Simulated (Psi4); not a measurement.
Geometry relaxation of AlNH₂ClF (part 1 of 4)

AlNH₂ClF, SMILES [NH2][Al]([F])[Cl], computed with r2SCAN/def2-SVP, RKS, dispersion D4 (Psi4 1.11).

The geometry comes from this level: PBE0-D4/def2-TZVP.

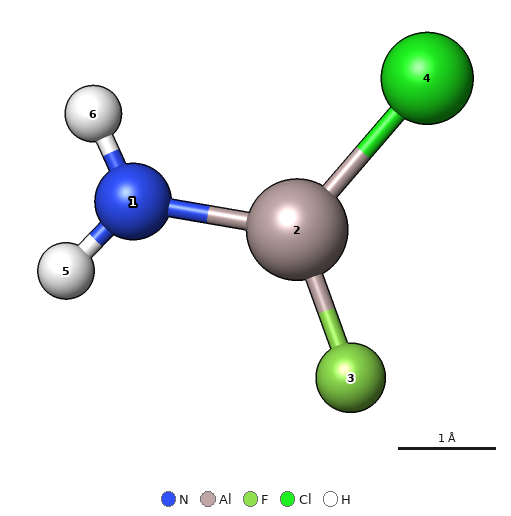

**Figure 1.** The starting structure (ball-and-stick view, seen on its broad side; atoms are numbered from 1 in the order of the input). Sticks mark near contacts.

### Input file (input.in)
```
memory 1600 MB

molecule molecule1 {
  0 1
  N
  Al 1 1.745943
  F 2 1.641097 1 119.84303
  Cl 2 2.079241 3 118.97171 1 -179.98525
  H 1 1.006369 2 124.57351 3 -0.03097
  H 1 1.006015 5 111.09523 2 179.97053
  units angstrom
}

set globals {
  basis def2-SVP
  reference rks
  geom_maxiter 60
}

e_tot, wfn = optimize("r2scan-d4", return_wfn=True)
print_variables()
```

Machine: 1 thread of Intel Xeon @ 2.50GHz (Skylake/Cascade Lake), 176 GiB of memory available, shared host.

Launch command:
```bash
psi4 -i input.in -o input.out -n 1
```

### What the program printed
```
Psi4 1.11 release

gradient() will perform analytic gradient computation.

   => Loading Basis Set <=

    Name: DEF2-SVP
    Role: ORBITAL
    Keyword: BASIS

   => R2SCAN-D4(BJ,EEQ)ATM: Empirical Dispersion <=

        a1 =       0.515592
        a2 =       5.773429
       alp =      16.000000
        s6 =       1.000000
        s8 =       0.601875
        s9 =       1.000000
        ga =       3.000000
        gc =       2.000000
        wf =       6.000000

         ---------------------------------------------------------
                                   SCF
                              RKS Reference
                        1 Threads,   1525 MiB Core
         ---------------------------------------------------------

  ==> Geometry <==

    Molecular point group: c1
    Full point group: C1

    Geometry (in Angstrom), charge = 0, multiplicity = 1:

       Center              X                  Y                   Z               Mass
    ------------   -----------------  -----------------  -----------------  -----------------
         N           -0.000173881484    -0.362600574900    -1.993953872510    14.003074004430
         AL          -0.000173881484    -0.362600574900    -0.248010872510    26.981538530000
         F           -0.000173881484    -1.786074940757     0.568640885069    18.998403162730
         CL           0.000294405693     1.416184873075     0.828634494759    34.968852682000
         H            0.000274023650    -1.191243497038    -2.565031162490     1.007825032230
         H           -0.000140164621     0.468157342824    -2.561322765936     1.007825032230

  Running in c1 symmetry.

  Rotational constants: A =      0.21441  B =      0.10544  C =      0.07068 [cm^-1]
  Rotational constants: A =   6427.81082  B =   3160.88736  C =   2118.90976 [MHz]
  Nuclear repulsion =  197.663477299896698

  Charge       = 0
  Multiplicity = 1
  Electrons    = 48
  Nalpha       = 24
  Nbeta        = 24

  ==> Algorithm <==

  SCF Algorithm Type is DF.
  DIIS enabled.
  MOM disabled.
  Fractional occupation disabled.
  Guess Type is SAD.
  Energy threshold   = 1.00e-08
  Density threshold  = 1.00e-08
  Integral threshold = 1.00e-12

  ==> Primary Basis <==

  Basis Set: DEF2-SVP
    Blend: DEF2-SVP
    Number of shells: 34
    Number of basis functions: 74
    Number of Cartesian functions: 78
    Spherical Harmonics?: true
    Max angular momentum: 2

  ==> DFT Potential <==

   => LibXC <=

    Version 7.1.2

   => Composite Functional: R2SCAN-D4BJEEQATM <=

    r2SCAN Meta-GGA XC Functional  (0.1021/acs.jpclett.0c02405)

    Deriv               =              1
    GGA                 =           TRUE
    Meta                =           TRUE

    Exchange Hybrid     =          FALSE
    MP2 Hybrid          =          FALSE

   => Exchange Functionals <=

    1.0000   XC_MGGA_X_R2SCAN

   => Correlation Functionals <=

    1.0000   XC_MGGA_C_R2SCAN

   => LibXC Density Thresholds  <==

    XC_MGGA_C_R2SCAN:  1.00E-15
    XC_MGGA_X_R2SCAN:  1.00E-11

   => Molecular Quadrature <=

    Radial Scheme          =       TREUTLER
    Pruning Scheme         =           NONE
    Nuclear Scheme         =       TREUTLER

    Blocking Scheme        =         OCTREE
    BS radius alpha        =              1
    Pruning alpha          =              1
    Radial Points          =             75
    Spherical Points       =            302
    Total Points           =         130166
    Total Blocks           =           1059
    Max Points             =            255
    Max Functions          =             72
    Weights Tolerance      =       1.00E-15

   => Loading Basis Set <=

    Name: (DEF2-SVP AUX)
    Role: JKFIT
    Keyword: DF_BASIS_SCF

  ==> Integral Setup <==

  DFHelper Memory: AOs need 0.020 GiB; user supplied 0.608 GiB.
  SCF_SUBTYPE=INCORE selected. In-core MEM_DF algorithm will be used.
  Using in-core AOs.

  ==> MemDFJK: Density-Fitted J/K Matrices <==

    J tasked:                   Yes
    K tasked:                    No
    wK tasked:                   No
    Memory [MiB]:               622
    Algorithm:                 Core
    Schwarz Cutoff:           1E-12
    Mask sparsity (%):       3.8714
    Fitting Condition:        1E-10

   => Auxiliary Basis Set <=

  Basis Set: (DEF2-SVP AUX)
    Blend: DEF2-UNIVERSAL-JKFIT
    Number of shells: 138
    Number of basis functions: 446
    Number of Cartesian functions: 536
    Spherical Harmonics?: true
    Max angular momentum: 4

  Cached 100.0% of DFT collocation blocks in 0.510 [GiB].

  Minimum eigenvalue in the overlap matrix is 2.3888562964E-02.
  Reciprocal condition number of the overlap matrix is 5.1501490318E-03.
    Using symmetric orthogonalization.

  ==> Pre-Iterations <==

  SCF Guess: Superposition of Atomic Densities via on-the-fly atomic UHF (no occupation information).

   -------------------------
    Irrep   Nso     Nmo
   -------------------------
     A         74      74
   -------------------------
    Total      74      74
   -------------------------

  ==> Iterations <==

                           Total Energy        Delta E     RMS |[F,P]|

   @DF-RKS iter SAD:  -857.56550951437316   -8.57566e+02   0.00000e+00
   @DF-RKS iter   1:  -857.77986541158418   -2.14356e-01   1.27117e-02 DIIS/ADIIS
   @DF-RKS iter   2:  -856.78386592401171    9.95999e-01   2.10147e-02 DIIS/ADIIS
   @DF-RKS iter   3:  -858.12844377673900   -1.34458e+00   2.45301e-03 DIIS/ADIIS
   @DF-RKS iter   4:  -858.14148574911746   -1.30420e-02   1.69855e-03 DIIS/ADIIS
   @DF-RKS iter   5:  -858.14664273941776   -5.15699e-03   4.73198e-04 DIIS/ADIIS
   @DF-RKS iter   6:  -858.14711414817691   -4.71409e-04   7.22705e-05 DIIS
   @DF-RKS iter   7:  -858.14712529073745   -1.11426e-05   2.48881e-05 DIIS
   @DF-RKS iter   8:  -858.14712724860851   -1.95787e-06   4.11801e-06 DIIS
   @DF-RKS iter   9:  -858.14712730293604   -5.43275e-08   7.97476e-07 DIIS
   @DF-RKS iter  10:  -858.14712730474002   -1.80398e-09   7.20910e-08 DIIS
   @DF-RKS iter  11:  -858.14712730475344   -1.34150e-11   1.79105e-08 DIIS
   @DF-RKS iter  12:  -858.14712730475310    3.41061e-13   4.28968e-09 DIIS
  Energy and wave function converged.

  ==> Post-Iterations <==

   Electrons on quadrature grid:
      Ntotal   =   47.9999522710 ; deviation = -4.773e-05

    Orbital Energies [Eh]
    ---------------------

    Doubly Occupied:

       1A   -101.157133     2A    -55.788379     3A    -24.455443
       4A    -14.158461     5A     -9.357721     6A     -7.104614
       7A     -7.100253     8A     -7.099779     9A     -4.102615
      10A     -2.646393    11A     -2.642284    12A     -2.639242
      13A     -1.079772    14A     -0.796425    15A     -0.769300
      16A     -0.459669    17A     -0.431192    18A     -0.386021
      19A     -0.369348    20A     -0.363553    21A     -0.343895
      22A     -0.306732    23A     -0.299419    24A     -0.244888

    Virtual:

      25A     -0.025277    26A      0.004763    27A      0.075939
      28A      0.091837    29A      0.136238    30A      0.158176
      31A      0.160871    32A      0.301450    33A      0.344386
      34A      0.354825    35A      0.401181    36A      0.472036
      37A      0.472752    38A      0.580981    39A      0.614823
      40A      0.638080    41A      0.696442    42A      0.723218
      43A      0.756424    44A      0.778467    45A      0.780828
      46A      0.804497    47A      0.822655    48A      0.855483
      49A      0.898221    50A      0.945953    51A      0.976392
      52A      1.013303    53A      1.167459    54A      1.255398
      55A      1.273900    56A      1.283819    57A      1.339073
      58A      1.394863    59A      1.648093    60A      1.728582
      61A      1.791225    62A      1.951384    63A      2.183099
      64A      2.257447    65A      2.490586    66A      2.605585
      67A      2.790805    68A      3.088160    69A      3.092711
      70A      3.160233    71A      3.162576    72A      3.210276
      73A      3.355989    74A      3.500335

    Final Occupation by Irrep:
              A
    DOCC [    24 ]
    NA   [    24 ]
    NB   [    24 ]

  @DF-RKS Final Energy:  -858.14712730475310

   => Energetics <=

    Nuclear Repulsion Energy =            197.6634772998966980
    One-Electron Energy =               -1581.8876647409852012
    Two-Electron Energy =                 591.1519775443143772
    DFT Exchange-Correlation Energy =     -65.0739533743982008
    Empirical Dispersion Energy =          -0.0009640335806841
    VV10 Nonlocal Energy =                  0.0000000000000000
    Total Energy =                       -858.1471273047530985

Computation Completed

Properties will be evaluated at   0.000000,   0.000000,   0.000000 [a0]

Properties computed using the SCF density matrix

 Multipole Moments:

 ------------------------------------------------------------------------------------
     Multipole            Electronic (a.u.)      Nuclear  (a.u.)        Total (a.u.)
 ------------------------------------------------------------------------------------

 L = 1.  Multiply by 2.5417464519 to convert [e a0] to [Debye]
 Dipole X            :         -0.0002574            0.0001818           -0.0000756
 Dipole Y            :         -0.0295004            0.0479437            0.0184433
 Dipole Z            :          4.8176839           -5.8649880           -1.0473041
 Magnitude           :                                                    1.0474665

 ------------------------------------------------------------------------------------

	total time  =         11 seconds =       0.18 minutes

         ------------------------------------------------------------
                                   SCF GRAD
         ------------------------------------------------------------

  ==> Geometry <==

    Molecular point group: c1
    Full point group: C1

    Geometry (in Angstrom), charge = 0, multiplicity = 1:

       Center              X                  Y                   Z               Mass
    ------------   -----------------  -----------------  -----------------  -----------------
         N           -0.000173881484    -0.362600574900    -1.993953872510    14.003074004430
         AL          -0.000173881484    -0.362600574900    -0.248010872510    26.981538530000
         F           -0.000173881484    -1.786074940757     0.568640885069    18.998403162730
         CL           0.000294405693     1.416184873075     0.828634494759    34.968852682000
         H            0.000274023650    -1.191243497038    -2.565031162490     1.007825032230
         H           -0.000140164621     0.468157342824    -2.561322765936     1.007825032230

  Nuclear repulsion =  197.663477299896698

  ==> Basis Set <==

  Basis Set: DEF2-SVP
    Blend: DEF2-SVP
    Number of shells: 34
    Number of basis functions: 74
    Number of Cartesian functions: 78
    Spherical Harmonics?: true
    Max angular momentum: 2

  ==> DFJKGrad: Density-Fitted SCF Gradients <==

    Gradient:                    1
    J tasked:                  Yes
    K tasked:                   No
    wK tasked:                  No
    Integrals threads:           1
    Memory [MiB]:             1144
    Schwarz Cutoff:          1E-12
    Fitting Condition:       1E-10

   => Auxiliary Basis Set <=

  Basis Set: (DEF2-SVP AUX)
    Blend: DEF2-UNIVERSAL-JKFIT
    Number of shells: 138
    Number of basis functions: 446
    Number of Cartesian functions: 536
    Spherical Harmonics?: true
    Max angular momentum: 4

   => Molecular Quadrature <=

    Radial Scheme          =       TREUTLER
    Pruning Scheme         =           NONE
    Nuclear Scheme         =       TREUTLER

    Blocking Scheme        =         OCTREE
    BS radius alpha        =              1
    Pruning alpha          =              1
    Radial Points          =             75
    Spherical Points       =            302
    Total Points           =         130166
    Total Blocks           =           1059
    Max Points             =            255
    Max Functions          =             72
    Weights Tolerance      =       1.00E-15

  -Total Gradient:
     Atom            X                  Y                   Z
    ------   -----------------  -----------------  -----------------
       1        0.000000891844    -0.000240445790    -0.006577698229
       2       -0.000010739051    -0.006253395574     0.003242337296
       3        0.000002786304     0.010621374980    -0.006176769940
       4        0.000004268571    -0.003770922920    -0.002359439202
       5        0.000002697746     0.005656977737     0.005157097901
       6       -0.000000544361    -0.005800709890     0.005331121084

	total time  =          1 seconds =       0.02 minutes

    			-----------------------------------------

    			 OPTKING 3.0: for geometry optimizations

    			        with contributions from

    			-----------------------------------------

	                            ===> Fragment 1 <==

	 Z (Atomic Numbers)          Masses                          Geom
	       7.000000            14.003074         -0.00032859 -0.68521578 -3.76802673
	      13.000000            26.981539         -0.00032859 -0.68521578 -0.46867263
	       9.000000            18.998403         -0.00032859 -3.37519248  1.07457554
	      17.000000            34.968853          0.00055635  2.67620155  1.56589225
	       1.000000             1.007825          0.00051783 -2.25112396 -4.84720640
	       1.000000             1.007825         -0.00026487  0.88468916 -4.84019855

	 - Coordinate -           - BOHR/RAD -       - ANG/DEG -
	 R(1,2)           =         3.299354           1.745943
	 R(1,5)           =         1.901762           1.006369
	 R(1,6)           =         1.901093           1.006015
	 R(2,3)           =         3.101224           1.641097
	 R(2,4)           =         3.929196           2.079241
	 B(1,2,3)         =         2.091655         119.843030
	 B(1,2,4)         =         2.115082         121.185258
	 B(2,1,5)         =         2.174218         124.573510
	 B(2,1,6)         =         2.169990         124.331253
	 B(3,2,4)         =         2.076448         118.971710
	 B(5,1,6)         =         1.938978         111.095230
	 D(3,2,1,5)       =        -0.000541          -0.030970
	 D(3,2,1,6)       =        -3.141552        -179.997675
	 D(4,2,1,5)       =         3.140789         179.953946
	 D(4,2,1,6)       =        -0.000223          -0.012758
```

Timing: the Psi4 run behind this (6 atoms in its input) took 42 s on one thread of Intel Xeon Platinum 8259CL (Skylake/Cascade Lake). The machine was shared, so the time is rough.
